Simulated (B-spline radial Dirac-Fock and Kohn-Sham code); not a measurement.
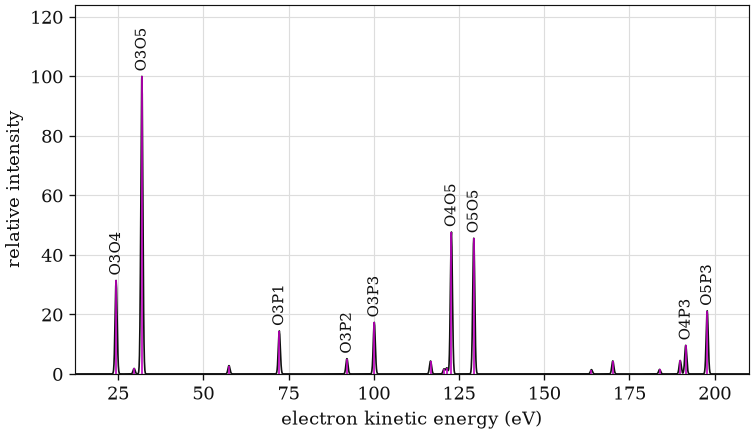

Auger groups that fill an N7 (4f7/2) hole, broadened by 0.70 eV full width. Kinetic energies count from the vacuum level; very weak lines are left out. The figure is for atomic Ac, configuration [Rn] 6d1 7s2. Computed with a B-spline radial atomic code: independent-particle Coulomb rates on relativistic LDA orbitals, configuration-average energies from Dirac–Fock.

**How wide is the N7 level from this decay?**

The non-radiative width is 0.119 eV.

**Which group is strongest?**

N7-O3O5 at 31.98 eV, 31 % of the non-radiative width.
